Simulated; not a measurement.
# TaPH3Cl3F2: molecular dynamics (part 1 of 3)

- system: TaPH3Cl3F2
- method: RHF/def2-SVP

It belongs to a series of runs on one base structure; here: dynamics from the highest image of the converged band. Figures and captions count atoms from 1; the log counts them from 0 in places.

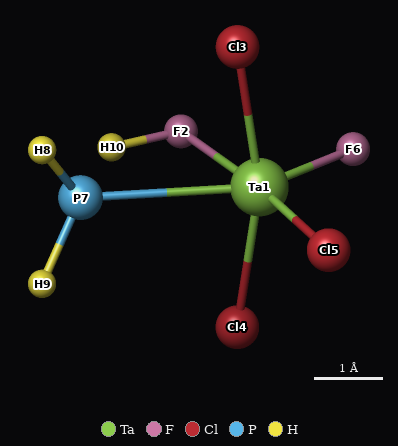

The input geometry (ball-and-stick view, seen at a tilt; atoms are numbered from 1 in the order of the input). Sticks mark near contacts.

### Summary

```json
{"quantity": "outcome", "value": "finished"}
{"quantity": "mean temperature over the second half", "value": "1267 K"}
{"quantity": "trajectory", "value": "200 steps, 100 fs"}
{"quantity": "ensemble", "value": "nve"}
{"quantity": "temperature in the input", "value": "300.0 K"}
{"quantity": "time step", "value": "0.5 fs"}
{"quantity": "potential energy (last step)", "value": "−53764.0922 eV"}
{"quantity": "mean-field energy (last step)", "value": "−53764.0922 eV"}
{"quantity": "largest force (length of the vector) (last step)", "value": "4.103 eV/Å"}
{"quantity": "hardware", "value": "4 threads of Intel Xeon (Granite Rapids), 32 GiB of memory available, shared host"}
{"quantity": "wall time", "value": "5 min (CPU time 18 min)"}
{"quantity": "peak memory", "value": "0.49 GiB"}
```

### Remarks

So short a trajectory is not equilibrated.

### Input
```yaml
crystal:
  periodic: [false, false, false]
  atoms:
    - { symbol: Ta, position_ang: [-0.183767, 0.305856, 0.16176] }
    - { symbol: F, position_ang: [1.755079, -0.593705, 0.435597] }
    - { symbol: Cl, position_ang: [-0.56926, -0.265559, 2.402843] }
    - { symbol: Cl, position_ang: [0.704412, 1.194515, -1.817857] }
    - { symbol: Cl, position_ang: [-2.153255, 1.463388, -0.032144] }
    - { symbol: F, position_ang: [-0.534387, -1.38441, -0.528694] }
    - { symbol: P, position_ang: [1.653201, 1.890673, 1.26442] }
    - { symbol: H, position_ang: [1.422557, 2.334424, 2.567663] }
    - { symbol: H, position_ang: [2.030336, 3.031365, 0.553675] }
    - { symbol: H, position_ang: [2.245484, 0.334554, 0.904737] }
basis:
  gaussian: { orbitals: def2-SVP }
hamiltonian:
  xc: hf
md:
  timestep: 0.5
  n_steps: 200
  ensemble: nve
  temperature: 300.0
  initial_velocities: maxwell_boltzmann
  seed: 10821
```

Launch command:
```bash
dft run input.yaml --threads 4 --pin off --max-ram 5120MiB --backend cpu --events-out ev --progress --plain --runs-dir out
```

### What the program printed
```
Engine: dft, x86_64-unknown-linux-gnu
Functional definition: HF
  exchange = exact_x
  correlation = 0
1488 factors; integrals over basis functions are off by at most 2.9e-4 eV
mean field evaluation 1: about -53756.2544 eV, gradient 5.3e1 eV
mean field evaluation 2: about -53756.4552 eV, gradient 5.3e1 eV
mean field evaluation 4: about -53763.0414 eV, gradient 4.4e0 eV
mean field evaluation 8: about -53763.1427 eV, gradient 5.9e-1 eV
mean field -53763.14592582 eV, -1975.7591708048 hartree, gradient 2.2e-5 eV, S^2 0.000000; 0 other end points of the search recorded, 0 dependent functions left out
the calculation of the forces begins
reference -53763.14592582 eV, -1975.7591708048 hartree; 50, 50 occupied and 97, 97 virtual orbitals, 1488 factors
md step     0: t =     0.00 fs  T =   300.0 K  F+E_penalty+E_count = -53763.14592582 eV  E_kin = 0.310224 eV  conserved = -53762.83570182 eV  (40 SCF iters)
these checks for a lower state are left out or cut short: starts, cluster_reference, orbital_swaps, neighbouring_geometries, increment
1488 factors; integrals over basis functions are off by at most 2.9e-4 eV
mean field evaluation 16: about -53762.8196 eV, gradient 2.9e0 eV
mean field -53763.14354772 eV, -1975.7590834112 hartree, gradient 1.4e-5 eV, S^2 0.000000; 0 other end points of the search recorded, 0 dependent functions left out
the calculation of the forces begins
reference -53763.14354772 eV, -1975.7590834112 hartree; 50, 50 occupied and 97, 97 virtual orbitals, 1488 factors
md step     1: t =     0.50 fs  T =   297.7 K  F+E_penalty+E_count = -53763.14354772 eV  E_kin = 0.307890 eV  conserved = -53762.83565807 eV  (42 SCF iters)
[... from here on the SCF iterations and repeated set-up lines of each step are left out, up to the last step ...]
md step     2: t =     1.00 fs  T =   291.7 K  F+E_penalty+E_count = -53763.13715905 eV  E_kin = 0.301643 eV  conserved = -53762.83551618 eV  (43 SCF iters)
md step     3: t =     1.50 fs  T =   284.0 K  F+E_penalty+E_count = -53763.12902022 eV  E_kin = 0.293720 eV  conserved = -53762.83530061 eV  (42 SCF iters)
md step     4: t =     2.00 fs  T =   278.0 K  F+E_penalty+E_count = -53763.12252879 eV  E_kin = 0.287469 eV  conserved = -53762.83506022 eV  (42 SCF iters)
md step     5: t =     2.50 fs  T =   277.2 K  F+E_penalty+E_count = -53763.12145297 eV  E_kin = 0.286597 eV  conserved = -53762.83485623 eV  (43 SCF iters)
md step     6: t =     3.00 fs  T =   284.6 K  F+E_penalty+E_count = -53763.12900176 eV  E_kin = 0.294265 eV  conserved = -53762.83473681 eV  (43 SCF iters)
md step     7: t =     3.50 fs  T =   302.1 K  F+E_penalty+E_count = -53763.14709535 eV  E_kin = 0.312377 eV  conserved = -53762.83471818 eV  (42 SCF iters)
md step     8: t =     4.00 fs  T =   330.1 K  F+E_penalty+E_count = -53763.17613705 eV  E_kin = 0.341358 eV  conserved = -53762.83477886 eV  (43 SCF iters)
md step     9: t =     4.50 fs  T =   367.9 K  F+E_penalty+E_count = -53763.21535371 eV  E_kin = 0.380476 eV  conserved = -53762.83487800 eV  (43 SCF iters)
md step    10: t =     5.00 fs  T =   414.3 K  F+E_penalty+E_count = -53763.26345113 eV  E_kin = 0.428468 eV  conserved = -53762.83498275 eV  (42 SCF iters)
md step    11: t =     5.50 fs  T =   468.1 K  F+E_penalty+E_count = -53763.31916727 eV  E_kin = 0.484075 eV  conserved = -53762.83509221 eV  (41 SCF iters)
md step    12: t =     6.00 fs  T =   528.1 K  F+E_penalty+E_count = -53763.38136887 eV  E_kin = 0.546127 eV  conserved = -53762.83524151 eV  (41 SCF iters)
md step    13: t =     6.50 fs  T =   592.9 K  F+E_penalty+E_count = -53763.44861586 eV  E_kin = 0.613138 eV  conserved = -53762.83547816 eV  (40 SCF iters)
md step    14: t =     7.00 fs  T =   660.2 K  F+E_penalty+E_count = -53763.51850458 eV  E_kin = 0.682683 eV  conserved = -53762.83582192 eV  (41 SCF iters)
md step    15: t =     7.50 fs  T =   726.4 K  F+E_penalty+E_count = -53763.58740904 eV  E_kin = 0.751200 eV  conserved = -53762.83620883 eV  (41 SCF iters)
md step    16: t =     8.00 fs  T =   788.0 K  F+E_penalty+E_count = -53763.65135315 eV  E_kin = 0.814881 eV  conserved = -53762.83647234 eV  (41 SCF iters)
md step    17: t =     8.50 fs  T =   843.1 K  F+E_penalty+E_count = -53763.70826767 eV  E_kin = 0.871865 eV  conserved = -53762.83640279 eV  (41 SCF iters)
md step    18: t =     9.00 fs  T =   894.3 K  F+E_penalty+E_count = -53763.76073583 eV  E_kin = 0.924827 eV  conserved = -53762.83590919 eV  (41 SCF iters)
md step    19: t =     9.50 fs  T =   949.4 K  F+E_penalty+E_count = -53763.81694419 eV  E_kin = 0.981743 eV  conserved = -53762.83520161 eV  (41 SCF iters)
md step    20: t =    10.00 fs  T =  1018.0 K  F+E_penalty+E_count = -53763.88743863 eV  E_kin = 1.052650 eV  conserved = -53762.83478818 eV  (41 SCF iters)
md step    21: t =    10.50 fs  T =  1105.2 K  F+E_penalty+E_count = -53763.97797611 eV  E_kin = 1.142826 eV  conserved = -53762.83515015 eV  (41 SCF iters)
md step    22: t =    11.00 fs  T =  1205.6 K  F+E_penalty+E_count = -53764.08303448 eV  E_kin = 1.246716 eV  conserved = -53762.83631803 eV  (41 SCF iters)
md step    23: t =    11.50 fs  T =  1303.4 K  F+E_penalty+E_count = -53764.18563515 eV  E_kin = 1.347838 eV  conserved = -53762.83779749 eV  (41 SCF iters)
md step    24: t =    12.00 fs  T =  1378.5 K  F+E_penalty+E_count = -53764.26438468 eV  E_kin = 1.425445 eV  conserved = -53762.83893932 eV  (41 SCF iters)
md step    25: t =    12.50 fs  T =  1415.1 K  F+E_penalty+E_count = -53764.30271404 eV  E_kin = 1.463355 eV  conserved = -53762.83935880 eV  (40 SCF iters)
md step    26: t =    13.00 fs  T =  1407.5 K  F+E_penalty+E_count = -53764.29453050 eV  E_kin = 1.455477 eV  conserved = -53762.83905348 eV  (40 SCF iters)
md step    27: t =    13.50 fs  T =  1359.9 K  F+E_penalty+E_count = -53764.24446941 eV  E_kin = 1.406211 eV  conserved = -53762.83825858 eV  (40 SCF iters)
md step    28: t =    14.00 fs  T =  1283.6 K  F+E_penalty+E_count = -53764.16459544 eV  E_kin = 1.327333 eV  conserved = -53762.83726209 eV  (41 SCF iters)
md step    29: t =    14.50 fs  T =  1193.2 K  F+E_penalty+E_count = -53764.07017132 eV  E_kin = 1.233874 eV  conserved = -53762.83629743 eV  (41 SCF iters)
md step    30: t =    15.00 fs  T =  1103.0 K  F+E_penalty+E_count = -53763.97611262 eV  E_kin = 1.140601 eV  conserved = -53762.83551203 eV  (41 SCF iters)
md step    31: t =    15.50 fs  T =  1024.8 K  F+E_penalty+E_count = -53763.89466834 eV  E_kin = 1.059694 eV  conserved = -53762.83497467 eV  (41 SCF iters)
md step    32: t =    16.00 fs  T =   966.7 K  F+E_penalty+E_count = -53763.83430577 eV  E_kin = 0.999618 eV  conserved = -53762.83468772 eV  (41 SCF iters)
md step    33: t =    16.50 fs  T =   933.2 K  F+E_penalty+E_count = -53763.79960063 eV  E_kin = 0.964990 eV  conserved = -53762.83461065 eV  (41 SCF iters)
md step    34: t =    17.00 fs  T =   925.6 K  F+E_penalty+E_count = -53763.79181198 eV  E_kin = 0.957128 eV  conserved = -53762.83468397 eV  (41 SCF iters)
md step    35: t =    17.50 fs  T =   942.8 K  F+E_penalty+E_count = -53763.80976942 eV  E_kin = 0.974915 eV  conserved = -53762.83485444 eV  (41 SCF iters)
md step    36: t =    18.00 fs  T =   982.1 K  F+E_penalty+E_count = -53763.85069767 eV  E_kin = 1.015607 eV  conserved = -53762.83509041 eV  (40 SCF iters)
md step    37: t =    18.50 fs  T =  1039.9 K  F+E_penalty+E_count = -53763.91072566 eV  E_kin = 1.075334 eV  conserved = -53762.83539119 eV  (40 SCF iters)
md step    38: t =    19.00 fs  T =  1111.3 K  F+E_penalty+E_count = -53763.98497483 eV  E_kin = 1.149196 eV  conserved = -53762.83577877 eV  (40 SCF iters)
md step    39: t =    19.50 fs  T =  1190.5 K  F+E_penalty+E_count = -53764.06731255 eV  E_kin = 1.231028 eV  conserved = -53762.83628436 eV  (40 SCF iters)
md step    40: t =    20.00 fs  T =  1269.8 K  F+E_penalty+E_count = -53764.14998977 eV  E_kin = 1.313065 eV  conserved = -53762.83692469 eV  (65 SCF iters)
md step    41: t =    20.50 fs  T =  1340.2 K  F+E_penalty+E_count = -53764.22355281 eV  E_kin = 1.385887 eV  conserved = -53762.83766532 eV  (40 SCF iters)
md step    42: t =    21.00 fs  T =  1391.8 K  F+E_penalty+E_count = -53764.27761294 eV  E_kin = 1.439248 eV  conserved = -53762.83836529 eV  (40 SCF iters)
md step    43: t =    21.50 fs  T =  1416.2 K  F+E_penalty+E_count = -53764.30320526 eV  E_kin = 1.464462 eV  conserved = -53762.83874350 eV  (40 SCF iters)
md step    44: t =    22.00 fs  T =  1410.6 K  F+E_penalty+E_count = -53764.29710089 eV  E_kin = 1.458670 eV  conserved = -53762.83843138 eV  (40 SCF iters)
md step    45: t =    22.50 fs  T =  1382.7 K  F+E_penalty+E_count = -53764.26701181 eV  E_kin = 1.429793 eV  conserved = -53762.83721868 eV  (40 SCF iters)
md step    46: t =    23.00 fs  T =  1352.5 K  F+E_penalty+E_count = -53764.23401793 eV  E_kin = 1.398613 eV  conserved = -53762.83540537 eV  (40 SCF iters)
md step    47: t =    23.50 fs  T =  1347.4 K  F+E_penalty+E_count = -53764.22720830 eV  E_kin = 1.393279 eV  conserved = -53762.83392960 eV  (40 SCF iters)
md step    48: t =    24.00 fs  T =  1388.3 K  F+E_penalty+E_count = -53764.26939901 eV  E_kin = 1.435567 eV  conserved = -53762.83383176 eV  (39 SCF iters)
md step    49: t =    24.50 fs  T =  1476.3 K  F+E_penalty+E_count = -53764.36201326 eV  E_kin = 1.526663 eV  conserved = -53762.83535069 eV  (40 SCF iters)
md step    50: t =    25.00 fs  T =  1589.9 K  F+E_penalty+E_count = -53764.48173040 eV  E_kin = 1.644075 eV  conserved = -53762.83765496 eV  (41 SCF iters)
md step    51: t =    25.50 fs  T =  1695.2 K  F+E_penalty+E_count = -53764.59252330 eV  E_kin = 1.752958 eV  conserved = -53762.83956497 eV  (41 SCF iters)
md step    52: t =    26.00 fs  T =  1762.7 K  F+E_penalty+E_count = -53764.66314574 eV  E_kin = 1.822747 eV  conserved = -53762.84039859 eV  (41 SCF iters)
md step    53: t =    26.50 fs  T =  1777.2 K  F+E_penalty+E_count = -53764.67795876 eV  E_kin = 1.837791 eV  conserved = -53762.84016807 eV  (40 SCF iters)
md step    54: t =    27.00 fs  T =  1739.1 K  F+E_penalty+E_count = -53764.63765836 eV  E_kin = 1.798396 eV  conserved = -53762.83926194 eV  (40 SCF iters)
md step    55: t =    27.50 fs  T =  1659.3 K  F+E_penalty+E_count = -53764.55397713 eV  E_kin = 1.715879 eV  conserved = -53762.83809791 eV  (41 SCF iters)
md step    56: t =    28.00 fs  T =  1553.5 K  F+E_penalty+E_count = -53764.44341729 eV  E_kin = 1.606436 eV  conserved = -53762.83698140 eV  (41 SCF iters)
md step    57: t =    28.50 fs  T =  1437.5 K  F+E_penalty+E_count = -53764.32254345 eV  E_kin = 1.486481 eV  conserved = -53762.83606252 eV  (41 SCF iters)
md step    58: t =    29.00 fs  T =  1324.8 K  F+E_penalty+E_count = -53764.20535802 eV  E_kin = 1.369960 eV  conserved = -53762.83539842 eV  (41 SCF iters)
md step    59: t =    29.50 fs  T =  1225.5 K  F+E_penalty+E_count = -53764.10220393 eV  E_kin = 1.267219 eV  conserved = -53762.83498467 eV  (40 SCF iters)
md step    60: t =    30.00 fs  T =  1145.8 K  F+E_penalty+E_count = -53764.01965730 eV  E_kin = 1.184870 eV  conserved = -53762.83478771 eV  (40 SCF iters)
md step    61: t =    30.50 fs  T =  1089.1 K  F+E_penalty+E_count = -53763.96093463 eV  E_kin = 1.126170 eV  conserved = -53762.83476512 eV  (40 SCF iters)
md step    62: t =    31.00 fs  T =  1055.6 K  F+E_penalty+E_count = -53763.92648351 eV  E_kin = 1.091601 eV  conserved = -53762.83488255 eV  (40 SCF iters)
md step    63: t =    31.50 fs  T =  1043.8 K  F+E_penalty+E_count = -53763.91450588 eV  E_kin = 1.079384 eV  conserved = -53762.83512187 eV  (40 SCF iters)
md step    64: t =    32.00 fs  T =  1050.0 K  F+E_penalty+E_count = -53763.92126874 eV  E_kin = 1.085783 eV  conserved = -53762.83548540 eV  (40 SCF iters)
md step    65: t =    32.50 fs  T =  1068.7 K  F+E_penalty+E_count = -53763.94115931 eV  E_kin = 1.105172 eV  conserved = -53762.83598765 eV  (40 SCF iters)
md step    66: t =    33.00 fs  T =  1092.7 K  F+E_penalty+E_count = -53763.96660461 eV  E_kin = 1.129971 eV  conserved = -53762.83663369 eV  (40 SCF iters)
md step    67: t =    33.50 fs  T =  1112.9 K  F+E_penalty+E_count = -53763.98819295 eV  E_kin = 1.150813 eV  conserved = -53762.83737962 eV  (40 SCF iters)
md step    68: t =    34.00 fs  T =  1119.4 K  F+E_penalty+E_count = -53763.99561537 eV  E_kin = 1.157545 eV  conserved = -53762.83807024 eV  (40 SCF iters)
md step    69: t =    34.50 fs  T =  1104.2 K  F+E_penalty+E_count = -53763.98026739 eV  E_kin = 1.141872 eV  conserved = -53762.83839569 eV  (40 SCF iters)
md step    70: t =    35.00 fs  T =  1065.7 K  F+E_penalty+E_count = -53763.93997935 eV  E_kin = 1.102024 eV  conserved = -53762.83795551 eV  (39 SCF iters)
md step    71: t =    35.50 fs  T =  1013.6 K  F+E_penalty+E_count = -53763.88464337 eV  E_kin = 1.048107 eV  conserved = -53762.83653619 eV  (40 SCF iters)
md step    72: t =    36.00 fs  T =   970.9 K  F+E_penalty+E_count = -53763.83850794 eV  E_kin = 1.003983 eV  conserved = -53762.83452462 eV  (41 SCF iters)
md step    73: t =    36.50 fs  T =   967.5 K  F+E_penalty+E_count = -53763.83346611 eV  E_kin = 1.000459 eV  conserved = -53762.83300671 eV  (64 SCF iters)
md step    74: t =    37.00 fs  T =  1024.7 K  F+E_penalty+E_count = -53763.89270694 eV  E_kin = 1.059619 eV  conserved = -53762.83308764 eV  (42 SCF iters)
md step    75: t =    37.50 fs  T =  1141.0 K  F+E_penalty+E_count = -53764.01479100 eV  E_kin = 1.179907 eV  conserved = -53762.83488377 eV  (39 SCF iters)
md step    76: t =    38.00 fs  T =  1290.7 K  F+E_penalty+E_count = -53764.17206973 eV  E_kin = 1.334714 eV  conserved = -53762.83735543 eV  (40 SCF iters)
md step    77: t =    38.50 fs  T =  1437.4 K  F+E_penalty+E_count = -53764.32561683 eV  E_kin = 1.486363 eV  conserved = -53762.83925400 eV  (40 SCF iters)
md step    78: t =    39.00 fs  T =  1551.2 K  F+E_penalty+E_count = -53764.44399690 eV  E_kin = 1.604044 eV  conserved = -53762.83995333 eV  (40 SCF iters)
md step    79: t =    39.50 fs  T =  1618.6 K  F+E_penalty+E_count = -53764.51330493 eV  E_kin = 1.673723 eV  conserved = -53762.83958166 eV  (40 SCF iters)
md step    80: t =    40.00 fs  T =  1641.6 K  F+E_penalty+E_count = -53764.53620868 eV  E_kin = 1.697597 eV  conserved = -53762.83861136 eV  (40 SCF iters)
md step    81: t =    40.50 fs  T =  1632.2 K  F+E_penalty+E_count = -53764.52536720 eV  E_kin = 1.687872 eV  conserved = -53762.83749497 eV  (40 SCF iters)
md step    82: t =    41.00 fs  T =  1605.4 K  F+E_penalty+E_count = -53764.49661679 eV  E_kin = 1.660097 eV  conserved = -53762.83651981 eV  (40 SCF iters)
md step    83: t =    41.50 fs  T =  1574.9 K  F+E_penalty+E_count = -53764.46437096 eV  E_kin = 1.628562 eV  conserved = -53762.83580885 eV  (40 SCF iters)
md step    84: t =    42.00 fs  T =  1551.2 K  F+E_penalty+E_count = -53764.43943330 eV  E_kin = 1.604057 eV  conserved = -53762.83537658 eV  (40 SCF iters)
md step    85: t =    42.50 fs  T =  1540.8 K  F+E_penalty+E_count = -53764.42852934 eV  E_kin = 1.593349 eV  conserved = -53762.83518068 eV  (40 SCF iters)
```
